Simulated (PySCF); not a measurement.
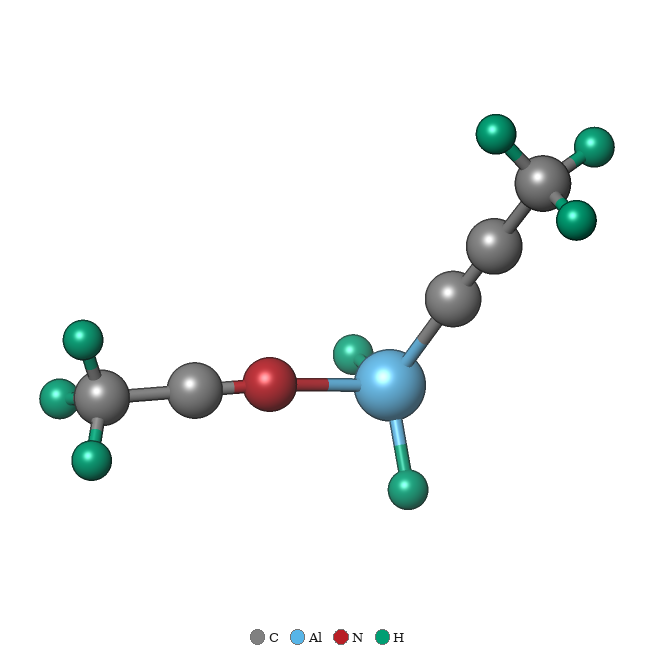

The computed structure is the end point of a GFN2-xTB optimisation. No frequency run is at hand to confirm it as a minimum. Method: PBE0/def2-SVPD, gas phase (PySCF 2.14.0). Excitations: vertical, linear response.

Predict the main results.

The species is C5H8AlN (`CC#[C][AlH2-][N+]#CC`).
- dipole moment: 7.76 D
- HOMO energy (Kohn–Sham orbital): −6.54 eV
- LUMO energy (Kohn–Sham orbital): −0.80 eV
- HOMO–LUMO gap: 5.74 eV
- mean static polarisability: 98.1 bohr³
- lowest vertical singlet excitation: 4.80 eV
- its oscillator strength: 0.002
- brightest of the 8 lowest singlets: 5.68 eV
- its oscillator strength: 0.06

The geometry is semi-empirical. Around Al such bond lengths and angles can be off by a tenth of an ångström or more and by several degrees, and values that hang on the shape move with them.

Cost: the TDDFT PBE0/def2-SVPD run behind this (15 atoms in its input) took 29 s of wall time on one thread (processor not recorded).
